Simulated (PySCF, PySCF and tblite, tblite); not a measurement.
# C4H10BO3−: a scan of pseudorotation, part 4 of 4

PySCF and tblite. Atoms count from 0.

## 17. Couplings, coordinate held at 216: B3LYP/6-31G*+pcJ-1

Job settings and geometry (Å):

```
{"job": {"kind": "j", "xc": "B3LYP", "basis": {"default": "6-31G*", "H": "pcJ-1"}, "nuclei": ["H"], "every": 4, "pop": false}, "charge": -1, "multiplicity": 1}
C      2.367733     0.397145     0.724144
O      2.333559    -0.834578     0.095326
B      1.042449    -1.237721    -0.513921
O      0.589451    -0.245067    -1.568430
C     -0.588331     0.347655    -1.173342
C     -0.896800    -0.140439     0.265458
C     -2.378463    -0.482983     0.462614
O     -0.096827    -1.245522     0.474987
H      3.405570     0.607704     1.021879
H      2.025238     1.209882     0.063910
H      1.740457     0.416257     1.631980
H      1.227989    -2.334514    -0.973156
H     -0.510614     1.452214    -1.210262
H     -1.413994     0.052354    -1.855427
H     -0.640759     0.673627     0.982468
H     -2.655310    -1.287673    -0.214159
H     -2.998846     0.390875     0.261951
H     -2.547307    -0.816700     1.484855
```

The log of the run:

```text
coarse grid: 14888 points
cycle   1  E = -408.8765978690  dE =  1.014e+00  |g| = 1.167e+00  |ddm| = 3.616e+00
cycle   2  E = -408.2098152509  dE =  6.668e-01  |g| = 2.132e+00  |ddm| = 4.690e+00
cycle   3  E = -409.1567430821  dE = -9.469e-01  |g| = 1.908e-01  |ddm| = 3.756e+00
cycle   4  E = -409.1624771035  dE = -5.734e-03  |g| = 1.174e-01  |ddm| = 2.818e-01
cycle   5  E = -409.1654720091  dE = -2.995e-03  |g| = 2.776e-02  |ddm| = 1.141e-01
cycle   6  E = -409.1656017575  dE = -1.297e-04  |g| = 9.040e-03  |ddm| = 2.845e-02
cycle   7  E = -409.1656186345  dE = -1.688e-05  |g| = 1.067e-03  |ddm| = 9.290e-03
cycle   8  E = -409.1656188727  dE = -2.383e-07  |g| = 4.255e-04  |ddm| = 1.504e-03
final grid: 143384 points
cycle   9  E = -409.0983230921  dE = -5.445e-05  |g| = 6.491e-03  |ddm| = 2.900e-02
cycle  10  E = -409.0983184787  dE =  4.613e-06  |g| = 7.822e-03  |ddm| = 1.294e-02
cycle  11  E = -409.0983338435  dE = -1.536e-05  |g| = 5.434e-04  |ddm| = 7.048e-03
cycle  12  E = -409.0983338770  dE = -3.354e-08  |g| = 3.580e-04  |ddm| = 7.987e-04
cycle  13  E = -409.0983339005  dE = -2.350e-08  |g| = 4.557e-05  |ddm| = 3.303e-04
cycle  14  E = -409.0983339009  dE = -3.546e-10  |g| = 1.844e-05  |ddm| = 5.531e-05
converged SCF energy = -409.0983339009

Indirect spin-spin couplings (Hz)
  i      j    bonds     total        FC       PSO       DSO        SD
  8 H    9 H    2     -9.658    -9.234     1.699    -2.123         -
  8 H   10 H    2     -9.313    -8.897     1.727    -2.142         -
  8 H   11 H    4     -0.730    -0.239     1.105    -1.596         -
  8 H   12 H    6     -0.223     0.001     0.464    -0.688         -
  8 H   13 H    6     -0.410     0.023     0.957    -1.391         -
  8 H   15 H    7     -0.263     0.052     0.715    -1.030         -
  8 H   16 H    7     -0.284    -0.028     0.592    -0.848         -
  8 H   17 H    7     -0.233    -0.001     0.521    -0.753         -
  9 H   10 H    2     -8.506    -8.220     1.479    -1.766         -
  9 H   11 H    4     -1.125    -0.593     0.943    -1.474         -
  9 H   12 H    6      0.559     0.022    -1.308     1.845         -
  9 H   13 H    6     -0.192     0.113     0.627    -0.932         -
  9 H   14 H    6      0.619     0.123    -1.135     1.630         -
  9 H   15 H    7     -0.218     0.029     0.588    -0.835         -
  9 H   17 H    7     -0.178    -0.001     0.431    -0.607         -
 10 H   11 H    4     -1.100    -0.597     0.922    -1.425         -
 10 H   13 H    6     -0.376    -0.002     0.825    -1.200         -
 10 H   14 H    6      0.678    -0.131    -1.906     2.716         -
 10 H   15 H    7     -0.214     0.010     0.527    -0.751         -
 11 H   12 H    4     -0.943    -0.323     1.264    -1.883         -
 11 H   13 H    4     -0.485    -0.230     0.472    -0.728         -
 11 H   14 H    4     -0.372     0.232     1.192    -1.796         -
 11 H   17 H    5     -0.226     0.039     0.591    -0.856         -
 12 H   13 H    2     -5.886    -5.686     1.345    -1.545         -
 12 H   14 H    3      7.493     7.071    -0.623     1.045         -
 12 H   15 H    4     -0.238     0.128     0.871    -1.236         -
 12 H   17 H    4     -0.499    -0.073     1.016    -1.442         -
 13 H   14 H    3      6.871     7.533     1.338    -1.999         -
 13 H   15 H    4      0.250    -0.319    -1.181     1.750         -
 13 H   16 H    4      0.293    -0.019    -0.580     0.893         -
 14 H   15 H    3     10.854    11.704     1.733    -2.583         -
 14 H   16 H    3      1.875     1.822     0.105    -0.052         -
 14 H   17 H    3      4.138     4.101     0.065    -0.028         -
 15 H   16 H    2    -11.726   -11.286     2.060    -2.501         -
 15 H   17 H    2    -12.334   -11.935     2.012    -2.411         -
 16 H   17 H    2    -11.751   -11.317     2.143    -2.577         -
```

Wall time 33 s (1 thread of Arm Neoverse V1, shared host); peak memory 0.97 GiB.

In short: HOMO -1.29 eV, LUMO 5.14 eV.

## 18. Couplings, coordinate held at 288: B3LYP/6-31G*+pcJ-1

Job settings and geometry (Å):

```
{"job": {"kind": "j", "xc": "B3LYP", "basis": {"default": "6-31G*", "H": "pcJ-1"}, "nuclei": ["H"], "every": 4, "pop": false}, "charge": -1, "multiplicity": 1}
C      2.429382     0.422861     0.582579
O      2.317235    -0.858244     0.073546
B      0.975384    -1.263872    -0.418050
O      0.468201    -0.370716    -1.526394
C     -0.546098     0.429296    -1.051863
C     -0.951672    -0.105321     0.349508
C     -2.408779    -0.597425     0.376686
O     -0.081084    -1.131249     0.652034
H      3.462451     0.571651     0.930404
H      2.209549     1.191390    -0.176965
H      1.750172     0.590570     1.434684
H      1.099483    -2.400715    -0.792693
H     -0.224651     1.489750    -0.977207
H     -1.406031     0.398275    -1.748324
H     -0.861094     0.713304     1.099333
H     -2.536610    -1.380897    -0.366245
H     -3.095246     0.222873     0.164451
H     -2.634383    -1.010388     1.358460
```

The log of the run:

```text
coarse grid: 14888 points
cycle   1  E = -408.8741301205  dE =  1.011e+00  |g| = 1.168e+00  |ddm| = 3.619e+00
cycle   2  E = -408.2415980689  dE =  6.325e-01  |g| = 2.101e+00  |ddm| = 4.586e+00
cycle   3  E = -409.1557687944  dE = -9.142e-01  |g| = 1.801e-01  |ddm| = 3.626e+00
cycle   4  E = -409.1607269303  dE = -4.958e-03  |g| = 1.132e-01  |ddm| = 2.663e-01
cycle   5  E = -409.1635488036  dE = -2.822e-03  |g| = 2.611e-02  |ddm| = 1.106e-01
cycle   6  E = -409.1636639192  dE = -1.151e-04  |g| = 8.619e-03  |ddm| = 2.678e-02
cycle   7  E = -409.1636790485  dE = -1.513e-05  |g| = 1.040e-03  |ddm| = 8.660e-03
cycle   8  E = -409.1636792722  dE = -2.237e-07  |g| = 3.976e-04  |ddm| = 1.398e-03
final grid: 143384 points
cycle   9  E = -409.0973605374  dE = -5.688e-05  |g| = 6.580e-03  |ddm| = 2.854e-02
cycle  10  E = -409.0973559133  dE =  4.624e-06  |g| = 7.894e-03  |ddm| = 1.341e-02
cycle  11  E = -409.0973717194  dE = -1.581e-05  |g| = 3.477e-04  |ddm| = 7.246e-03
cycle  12  E = -409.0973717308  dE = -1.140e-08  |g| = 2.750e-04  |ddm| = 5.686e-04
cycle  13  E = -409.0973717451  dE = -1.430e-08  |g| = 5.310e-05  |ddm| = 2.615e-04
cycle  14  E = -409.0973717456  dE = -4.710e-10  |g| = 1.647e-05  |ddm| = 5.070e-05
converged SCF energy = -409.0973717456

Indirect spin-spin couplings (Hz)
  i      j    bonds     total        FC       PSO       DSO        SD
  8 H    9 H    2     -9.498    -9.082     1.717    -2.133         -
  8 H   10 H    2     -9.479    -9.059     1.710    -2.131         -
  8 H   11 H    4     -0.716    -0.225     1.104    -1.595         -
  8 H   13 H    6     -0.197     0.232     0.944    -1.374         -
  8 H   15 H    7     -0.276     0.034     0.704    -1.014         -
  8 H   16 H    7     -0.287    -0.020     0.613    -0.880         -
  8 H   17 H    7     -0.239     0.006     0.552    -0.797         -
  9 H   10 H    2     -8.483    -8.196     1.478    -1.765         -
  9 H   11 H    4     -1.113    -0.594     0.940    -1.458         -
  9 H   12 H    6      0.666    -0.053    -1.710     2.429         -
  9 H   14 H    6      0.244     0.027    -0.500     0.717         -
  9 H   15 H    7     -0.232     0.007     0.574    -0.813         -
  9 H   17 H    7     -0.227     0.001     0.550    -0.778         -
 10 H   11 H    4     -1.106    -0.590     0.923    -1.439         -
 10 H   12 H    6      0.296     0.049    -0.578     0.825         -
 10 H   13 H    6     -0.364    -0.013     0.753    -1.104         -
 10 H   14 H    6      0.674    -0.038    -1.685     2.397         -
 10 H   15 H    7     -0.224     0.006     0.554    -0.784         -
 11 H   12 H    4     -0.710    -0.088     1.240    -1.862         -
 11 H   13 H    4     -0.700    -0.327     0.743    -1.116         -
 11 H   14 H    4     -0.509     0.099     1.237    -1.845         -
 11 H   16 H    5     -0.227     0.126     0.771    -1.124         -
 11 H   17 H    5     -0.227    -0.012     0.469    -0.683         -
 12 H   13 H    2     -6.036    -5.848     1.332    -1.519         -
 12 H   14 H    3      8.598     8.148    -0.704     1.154         -
 12 H   15 H    4     -0.384     0.058     1.011    -1.453         -
 12 H   16 H    4     -0.246    -0.189     0.165    -0.222         -
 12 H   17 H    4      0.448     0.897     1.081    -1.529         -
 13 H   14 H    3      3.452     3.952     1.075    -1.575         -
 13 H   15 H    4      0.218    -0.257    -0.980     1.454         -
 13 H   16 H    4      0.611     0.180    -0.856     1.287         -
 13 H   17 H    4      0.478     0.906     1.036    -1.464         -
 14 H   15 H    3     11.285    12.144     1.736    -2.595         -
 14 H   16 H    3      2.255     2.185     0.095    -0.024         -
 14 H   17 H    3      3.651     3.644     0.140    -0.133         -
 15 H   16 H    2    -11.519   -11.084     2.054    -2.488         -
 15 H   17 H    2    -12.457   -12.067     1.993    -2.384         -
 16 H   17 H    2    -11.474   -11.043     2.137    -2.568         -
```

Run time: 34 s. Hardware: 1 thread of Arm Neoverse V1, shared host; peak memory 0.94 GiB.

This run: HOMO -1.27 eV, LUMO 5.14 eV.

## 19. The scan in numbers

Job settings and geometry (Å):

```
{"job": {"smiles": "CO[B@@H-]1OC[C@@H](C)O1", "charge": -1, "mult": 1, "motion": "pseudorotation", "what": "5-membered ring", "atoms": [2, 3, 4, 5, 7], "ring": [2, 3, 4, 5, 7], "study": "scan", "drives": [{"terms": [["phase", [2, 3, 4, 5, 7], 1]], "values": [0, 18, 36, 54, 72, 90, 108, 126, 144, 162, 180, 198, 216, 234, 252, 270, 288, 306, 324, 342], "periodic": true}], "seed": 689, "jobs": [{"kind": "nmr", "xc": "PBE0", "basis": "pcSseg-1", "every": 2}, {"kind": "j", "xc": "B3LYP", "basis": {"default": "6-31G*", "H": "pcJ-1"}, "nuclei": ["H"], "every": 4}], "xc": "PBE0", "basis": "pcSseg-1", "kind": "scan"}, "charge": -1, "multiplicity": 1}
C      2.414511     0.371535     0.751375
O      2.342747    -0.853384     0.109885
B      1.045274    -1.197234    -0.513590
O      0.628014    -0.138919    -1.522066
C     -0.620562     0.335860    -1.191207
C     -0.916475    -0.126779     0.255231
C     -2.392657    -0.480787     0.469239
O     -0.100148    -1.218287     0.474353
H      3.458976     0.550510     1.046594
H      2.091009     1.196442     0.097654
H      1.790774     0.398591     1.661476
H      1.198898    -2.283144    -1.014718
H     -0.656038     1.437829    -1.280157
H     -1.391528    -0.079611    -1.876102
H     -0.660400     0.702444     0.955442
H     -2.667266    -1.300812    -0.190202
H     -3.022777     0.383160     0.256474
H     -2.551113    -0.796448     1.498660
```

The log of the run:

```text
coordinate    xTB      DFT (kcal/mol)
     0.00    0.036    0.385
    17.90    0.215        -
    35.90    0.449    0.772
    54.00    0.628        -
    72.00    0.758    1.108
    90.00    0.765        -
   108.00    0.753    0.864
   126.00    0.641        -
   144.00    0.501    0.172
   162.00    0.333        -
   180.00    0.234    0.000
   198.00    0.203        -
   216.00    0.237    0.610
   234.00    0.236        -
   252.00    0.238    1.101
   270.00    0.245        -
   288.00    0.205    1.162
   306.00    0.155        -
   324.00    0.090    0.919
   342.00    0.000        -
```

Shieldings (ppm) of atoms that vary much, hydrogens weighed ten times:

| coordinate (°) | DFT energy (kcal/mol) | O1 | O7 | O3 | H15 | H17 |
| --- | --- | --- | --- | --- | --- | --- |
| 0.0 | 0.39 | 292.6 | 258.3 | 287.6 | 30.49 | 30.87 |
| 35.9 | 0.77 | 299.5 | 257.1 | 288.3 | 30.52 | 30.81 |
| 72.0 | 1.11 | 303.1 | 255.7 | 283.0 | 30.74 | 30.71 |
| 108.0 | 0.86 | 303.2 | 254.5 | 277.7 | 30.99 | 30.60 |
| 144.0 | 0.17 | 299.8 | 251.6 | 276.2 | 31.16 | 30.50 |
| 180.0 | 0.00 | 292.8 | 246.7 | 279.7 | 31.21 | 30.44 |
| 216.0 | 0.61 | 287.2 | 244.5 | 279.9 | 31.20 | 30.44 |
| 252.0 | 1.10 | 286.1 | 247.2 | 279.8 | 31.12 | 30.51 |
| 288.0 | 1.16 | 285.8 | 250.4 | 279.9 | 31.00 | 30.59 |
| 324.0 | 0.92 | 287.0 | 254.9 | 281.2 | 30.77 | 30.75 |

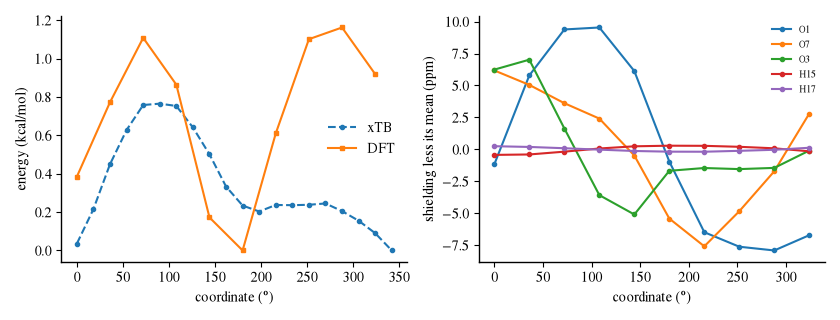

Energy and shieldings along the coordinate.

Couplings (Hz) that vary most:

| coordinate (°) | H13–H14 | H12–H17 | H12–H14 | H11–H12 | H14–H15 | H9–H10 |
| --- | --- | --- | --- | --- | --- | --- |
| 0.0 | 0.7 | 1.3 | 7.1 | -0.4 | 11.8 | -8.8 |
| 72.0 | 2.9 | 0.5 | 8.1 | -1.0 | 11.5 | -9.3 |
| 144.0 | 6.9 | -0.6 | 6.9 | -1.3 | 10.9 | -9.3 |
| 216.0 | 6.9 | -0.5 | 7.5 | -0.9 | 10.9 | -8.5 |
| 288.0 | 3.5 | 0.4 | 8.6 | -0.7 | 11.3 | -8.5 |

## 20. Summary of results

This closing draws on all 4 parts.

| quantity | value |
| --- | --- |
| energy range along the scan | DFT 1.16, xTB 0.77 kcal/mol |
| range of σ(O1) | 285.8 to 303.2 ppm |

In words: The coupling H13–H14 swings from 0.7 to 6.9 Hz along the coordinate. The DFT energy changes by 1.16 kcal/mol over the points computed, against kT of 0.59 kcal/mol at 298 K.
